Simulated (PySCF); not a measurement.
**Geometry relaxation of CH$_{6}$AlNO**

- system: CH$_{6}$AlNO
- method: RKS PBE0-D4/def2-TZVP, density fitting (PySCF 2.14.0)

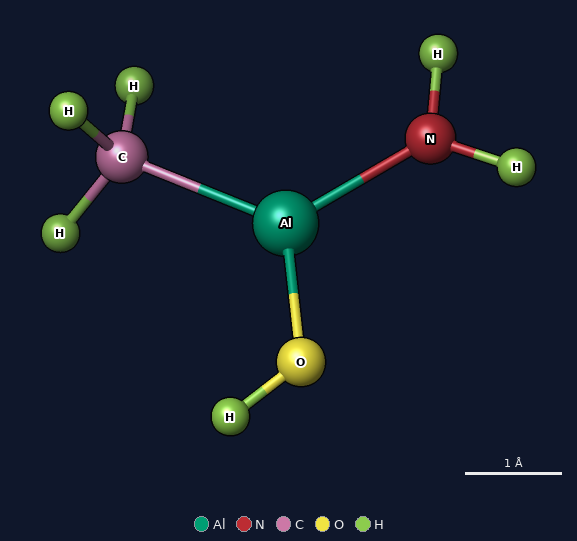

Fig. 1: The structure as given in the input (ball-and-stick view, seen at a tilt). Sticks mark near contacts.

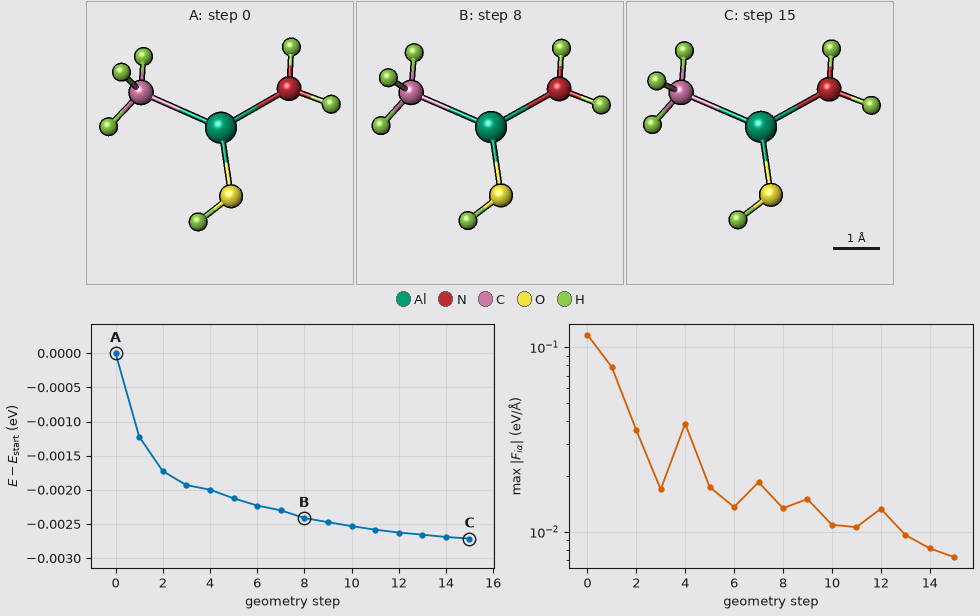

Fig. 2: Frames of the relaxation (ball-and-stick view, seen at a tilt) above the curves, on which the letters mark them (the first geometry is step 0 here and step 1 in the log).

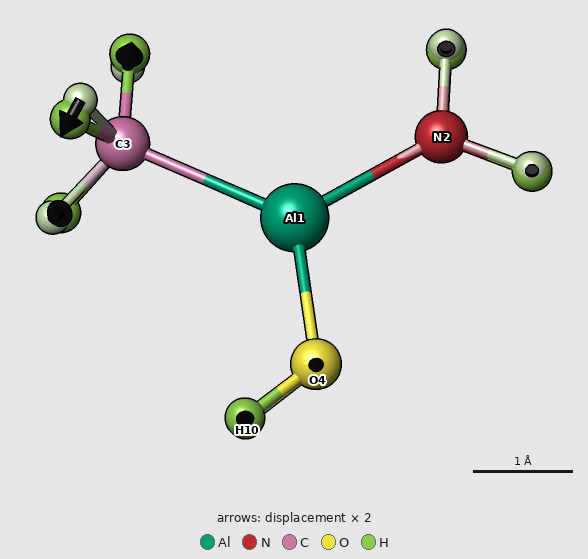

Fig. 3: Start (faint) and end (solid) with the displacements as black arrows, magnified 2 times (ball-and-stick view, seen at a tilt). The two geometries are laid on each other by the best rigid fit. Over 15 geometry steps the energy falls by 0.003 eV. The largest force component goes from 0.12 to 0.0073 eV/Å. The largest moves after the best rigid fit, 0.22 Å, are those of H8 and H9. Largest moves by element: H 0.22 Å, O 0.06 Å, Al 0.04 Å, N 0.03 Å. C stays in place. (Atoms are counted from 1 in the order of the input.)

The input that produced these results follows, with the program's output.

### Input file
```python
import json, numpy as np
from pyscf import gto, scf, dft, mp, cc
EV, BOHR = 27.211386245988, 0.529177210903
mol = gto.M(atom="""
Al 0.372955 -0.053913 -0.429631
N 1.835847 0.349050 0.476010
C -0.889743 -1.395091 0.199326
O 0.206805 0.768131 -1.911597
H 2.107525 -0.068906 1.349548
H 2.536361 1.001789 0.165284
H -0.789211 -1.571063 1.273698
H -0.734146 -2.355285 -0.302272
H -1.925237 -1.099918 0.007828
H -0.530224 0.638302 -2.503601
""", basis="def2-tzvp", charge=0, spin=0, max_memory=8670, verbose=0)
def mean_field(mol, dm=None):
    mf = dft.RKS(mol, xc="pbe0").density_fit()
    mf.conv_tol = 1e-9; mf.grids.level = 4
    mf.kernel(dm0=dm)
    if not mf.converged: mf = mf.newton().run(mf.mo_coeff, mf.mo_occ)
    assert mf.converged
    return mf
def d4(mol):
    from pyscf.dispersion.dftd4 import DFTD4Dispersion
    real = gto.M(atom=[(mol.atom_pure_symbol(i), mol.atom_coord(i)) for i in range(10)], unit='B', charge=mol.charge, spin=None, basis='def2-svp', verbose=0)
    r = DFTD4Dispersion(real, xc="pbe0", atm=True).get_dispersion(grad=True); return r["energy"], r["gradient"]
def energy_and_gradient(mol, dm=None):
    mf = mean_field(mol, dm); e, g = d4(mol)
    return mf, (mf.e_tot + e) * EV, (mf.nuc_grad_method().kernel()[:10] + g) * EV / BOHR
out = {}
# rational-function steps on a BFGS-updated Hessian; the first Hessian (eV/A^2) comes from GFN2-xTB
H = np.load("h0.npy"); x = mol.atom_coords(unit="A").ravel(); dm = old = None; trust = 0.2; steps = []
for it in range(90):
    mol.set_geom_(x.reshape(-1, 3), unit="A"); mf, e, g = energy_and_gradient(mol, dm); g = g.ravel(); dm = mf.make_rdm1()
    print(f"relax step {it + 1}: E = {e:.6f} eV, largest force component {abs(g).max():.4f} eV/A", flush=True); steps.append([e, x.reshape(-1, 3).tolist(), (-g).reshape(-1, 3).tolist()])
    if abs(g).max() < 0.008: out['converged'] = True; break
    if old is not None:
        s, z = x - old[0], g - old[1]
        if s @ z > 1e-8: H = H + np.outer(z, z) / (s @ z) - np.outer(H @ s, H @ s) / (s @ H @ s)
        trust = max(0.03, trust / 2) if e > old[2] + 1e-4 else min(0.35, trust * 1.3)
    w, V = np.linalg.eigh(H); w = np.maximum(abs(w), 0.08); f = V.T @ g; M = np.diag(np.append(w, 0.0)); M[-1, :-1] = M[:-1, -1] = f
    dx = V @ (-f / (w - np.linalg.eigvalsh(M)[0])); big = np.linalg.norm(dx.reshape(-1, 3), axis=1).max(); dx *= min(1, trust / big)
    old = (x, g, e); x = x + dx
out.update(energy=e, forces=steps[-1][2], positions=steps[-1][1], steps=steps)
out['s2'] = mf.spin_square()[0]; out['nelec'] = mol.nelec
print(f"Total energy {out['energy']:.6f} eV, <S^2> {out['s2']:.4f}")
json.dump(out, open("out.json", "w"), default=float)
```

Launched with:
```bash
OMP_NUM_THREADS=4 python run.py
```

### What the program printed
```
relax step 1: E = -11265.640338 eV, largest force component 0.1170 eV/A
relax step 2: E = -11265.641558 eV, largest force component 0.0780 eV/A
relax step 3: E = -11265.642064 eV, largest force component 0.0356 eV/A
relax step 4: E = -11265.642268 eV, largest force component 0.0170 eV/A
relax step 5: E = -11265.642335 eV, largest force component 0.0386 eV/A
relax step 6: E = -11265.642461 eV, largest force component 0.0175 eV/A
relax step 7: E = -11265.642567 eV, largest force component 0.0136 eV/A
relax step 8: E = -11265.642637 eV, largest force component 0.0186 eV/A
relax step 9: E = -11265.642749 eV, largest force component 0.0134 eV/A
relax step 10: E = -11265.642810 eV, largest force component 0.0151 eV/A
relax step 11: E = -11265.642868 eV, largest force component 0.0109 eV/A
relax step 12: E = -11265.642920 eV, largest force component 0.0106 eV/A
relax step 13: E = -11265.642962 eV, largest force component 0.0133 eV/A
relax step 14: E = -11265.642993 eV, largest force component 0.0096 eV/A
relax step 15: E = -11265.643027 eV, largest force component 0.0081 eV/A
relax step 16: E = -11265.643050 eV, largest force component 0.0073 eV/A
Total energy -11265.643050 eV, <S^2> 0.0000
```

### Trajectory as extended XYZ (Å, eV, eV/Å), 10 of the 16 frames kept, from step=1 to step=16
```
10
Properties=species:S:1:pos:R:3:forces:R:3 step=1 energy=-11265.64034
Al    0.3730   -0.0539   -0.4296    0.1170  -0.0527  -0.0415
N     1.8358    0.3491    0.4760   -0.0514  -0.0112  -0.0282
C    -0.8897   -1.3951    0.1993   -0.0378   0.0332   0.0339
O     0.2068    0.7681   -1.9116   -0.0125   0.0143   0.0321
H     2.1075   -0.0689    1.3495   -0.0080   0.0067   0.0158
H     2.5364    1.0018    0.1653   -0.0035   0.0107   0.0013
H    -0.7892   -1.5711    1.2737   -0.0013  -0.0057   0.0006
H    -0.7341   -2.3553   -0.3023    0.0143   0.0119  -0.0131
H    -1.9252   -1.0999    0.0078   -0.0068  -0.0088   0.0043
H    -0.5302    0.6383   -2.5036   -0.0096   0.0019  -0.0039
10
Properties=species:S:1:pos:R:3:forces:R:3 step=3 energy=-11265.64206
Al    0.3917   -0.0734   -0.4390   -0.0157   0.0102   0.0134
N     1.8359    0.3522    0.4817   -0.0305  -0.0193  -0.0356
C    -0.8870   -1.3956    0.2000    0.0052  -0.0133  -0.0038
O     0.2147    0.7570   -1.9143    0.0041   0.0005  -0.0040
H     2.0928   -0.0457    1.3683    0.0131  -0.0078   0.0294
H     2.5313    1.0111    0.1745    0.0237   0.0236   0.0026
H    -0.7586   -1.6040    1.2657    0.0008  -0.0012  -0.0089
H    -0.7691   -2.3445   -0.3336   -0.0069   0.0107   0.0091
H    -1.9204   -1.0712    0.0469    0.0057  -0.0003   0.0014
H    -0.5280    0.6326   -2.5005    0.0013  -0.0033  -0.0026
10
Properties=species:S:1:pos:R:3:forces:R:3 step=4 energy=-11265.64227
Al    0.3907   -0.0710   -0.4380    0.0050  -0.0018  -0.0014
N     1.8362    0.3511    0.4822   -0.0071   0.0024  -0.0133
C    -0.8858   -1.3952    0.2011   -0.0112  -0.0057   0.0048
O     0.2176    0.7550   -1.9163    0.0028   0.0023   0.0039
H     2.0905   -0.0484    1.3693    0.0040  -0.0024   0.0170
H     2.5277    1.0201    0.1858    0.0008   0.0004  -0.0018
H    -0.7485   -1.6112    1.2644   -0.0024  -0.0001  -0.0167
H    -0.7768   -2.3409   -0.3400   -0.0041   0.0132   0.0072
H    -1.9195   -1.0653    0.0597    0.0167  -0.0069   0.0047
H    -0.5199    0.6240   -2.5075   -0.0037  -0.0011  -0.0033
10
Properties=species:S:1:pos:R:3:forces:R:3 step=6 energy=-11265.64246
Al    0.3943   -0.0727   -0.4350    0.0010  -0.0013   0.0005
N     1.8353    0.3552    0.4895    0.0125   0.0037   0.0169
C    -0.8841   -1.3960    0.2021   -0.0042  -0.0070   0.0012
O     0.2258    0.7485   -1.9166   -0.0034  -0.0015  -0.0031
H     2.0828   -0.0309    1.3853   -0.0073   0.0049  -0.0175
H     2.5257    1.0255    0.1928   -0.0073  -0.0067   0.0004
H    -0.7336   -1.6301    1.2596   -0.0022  -0.0003  -0.0114
H    -0.7918   -2.3337   -0.3556   -0.0031   0.0115   0.0067
H    -1.9166   -1.0549    0.0809    0.0102  -0.0037   0.0037
H    -0.5067    0.6103   -2.5127    0.0047   0.0006   0.0037
10
Properties=species:S:1:pos:R:3:forces:R:3 step=8 energy=-11265.64264
Al    0.3984   -0.0731   -0.4307   -0.0027   0.0020   0.0015
N     1.8309    0.3654    0.5019   -0.0073   0.0007  -0.0138
C    -0.8812   -1.3961    0.2045    0.0133   0.0114  -0.0026
O     0.2364    0.7408   -1.9170    0.0025  -0.0011   0.0002
H     2.0750   -0.0201    1.3981    0.0056  -0.0033   0.0145
H     2.5224    1.0340    0.2052    0.0033   0.0030   0.0010
H    -0.7155   -1.6524    1.2536    0.0054  -0.0026   0.0166
H    -0.8092   -2.3228   -0.3722    0.0002  -0.0186  -0.0143
H    -1.9112   -1.0426    0.1085   -0.0183   0.0087  -0.0013
H    -0.4907    0.5962   -2.5180   -0.0015   0.0001  -0.0008
10
Properties=species:S:1:pos:R:3:forces:R:3 step=9 energy=-11265.64275
Al    0.3998   -0.0735   -0.4296   -0.0035   0.0012   0.0014
N     1.8302    0.3671    0.5051   -0.0049   0.0034  -0.0134
C    -0.8805   -1.3961    0.2049   -0.0039  -0.0082   0.0031
O     0.2396    0.7385   -1.9172    0.0021  -0.0013   0.0001
H     2.0734   -0.0163    1.4024    0.0038  -0.0038   0.0128
H     2.5207    1.0371    0.2090    0.0030   0.0021   0.0012
H    -0.7033   -1.6663    1.2495   -0.0015   0.0019  -0.0110
H    -0.8223   -2.3166   -0.3848   -0.0031   0.0077   0.0048
H    -1.9099   -1.0337    0.1259    0.0089  -0.0030   0.0021
H    -0.4862    0.5921   -2.5194   -0.0005   0.0004   0.0002
10
Properties=species:S:1:pos:R:3:forces:R:3 step=11 energy=-11265.64287
Al    0.4025   -0.0740   -0.4261    0.0013   0.0004  -0.0020
N     1.8289    0.3720    0.5124    0.0035   0.0020   0.0042
C    -0.8793   -1.3965    0.2057   -0.0055  -0.0060  -0.0020
O     0.2475    0.7339   -1.9165    0.0013   0.0000   0.0014
H     2.0694   -0.0068    1.4128   -0.0022   0.0005  -0.0033
H     2.5178    1.0447    0.2181   -0.0032  -0.0029   0.0004
H    -0.6890   -1.6850    1.2429   -0.0015  -0.0007  -0.0050
H    -0.8400   -2.3076   -0.3999   -0.0006   0.0109   0.0063
H    -1.9060   -1.0224    0.1487    0.0086  -0.0035   0.0025
H    -0.4764    0.5861   -2.5205   -0.0013  -0.0003  -0.0014
10
Properties=species:S:1:pos:R:3:forces:R:3 step=13 energy=-11265.64296
Al    0.4043   -0.0723   -0.4230    0.0002  -0.0020  -0.0005
N     1.8266    0.3770    0.5201   -0.0012   0.0004  -0.0019
C    -0.8769   -1.3959    0.2073   -0.0039  -0.0071   0.0062
O     0.2526    0.7325   -1.9153   -0.0008   0.0007   0.0004
H     2.0648   -0.0017    1.4210    0.0004  -0.0005   0.0021
H     2.5160    1.0495    0.2271    0.0020   0.0020   0.0006
H    -0.6728   -1.7033    1.2367   -0.0026   0.0031  -0.0133
H    -0.8541   -2.2967   -0.4142   -0.0019   0.0080   0.0054
H    -1.9015   -1.0134    0.1729    0.0072  -0.0038   0.0017
H    -0.4700    0.5837   -2.5208    0.0009  -0.0003   0.0005
10
Properties=species:S:1:pos:R:3:forces:R:3 step=14 energy=-11265.64299
Al    0.4058   -0.0723   -0.4207   -0.0022  -0.0004  -0.0025
N     1.8268    0.3793    0.5233   -0.0042   0.0006  -0.0077
C    -0.8765   -1.3957    0.2080    0.0020  -0.0037  -0.0059
O     0.2546    0.7326   -1.9130   -0.0009   0.0012  -0.0009
H     2.0659   -0.0004    1.4234    0.0029  -0.0025   0.0096
H     2.5150    1.0532    0.2308    0.0021   0.0014   0.0005
H    -0.6682   -1.7111    1.2335    0.0011  -0.0015   0.0033
H    -0.8616   -2.2922   -0.4199    0.0001   0.0047   0.0022
H    -1.8994   -1.0086    0.1821   -0.0018   0.0011   0.0016
H    -0.4678    0.5839   -2.5188    0.0013  -0.0004   0.0008
10
Properties=species:S:1:pos:R:3:forces:R:3 step=16 energy=-11265.64305
Al    0.4069   -0.0705   -0.4184    0.0005   0.0001   0.0007
N     1.8257    0.3817    0.5285    0.0024   0.0012   0.0023
C    -0.8744   -1.3955    0.2089   -0.0005  -0.0033   0.0046
O     0.2571    0.7347   -1.9108   -0.0020   0.0000  -0.0012
H     2.0618    0.0034    1.4303   -0.0009   0.0006  -0.0021
H     2.5139    1.0570    0.2388   -0.0015  -0.0012   0.0003
H    -0.6544   -1.7252    1.2279   -0.0014   0.0019  -0.0073
H    -0.8722   -2.2836   -0.4307   -0.0014   0.0023   0.0015
H    -1.8956   -1.0028    0.2016    0.0031  -0.0012   0.0008
H    -0.4632    0.5840   -2.5185    0.0021   0.0001   0.0016
```

### Results in brief

- outcome: converged
- total energy: −11265.6431 eV
- largest force (length of the vector) at the end: 0.008 eV/Å
- hardware: 4 threads of Intel Xeon @ 2.50GHz, 180 GiB of memory available, shared host
- wall time: 5.6 min (CPU time 16 min)
- peak memory: 1.6 GiB
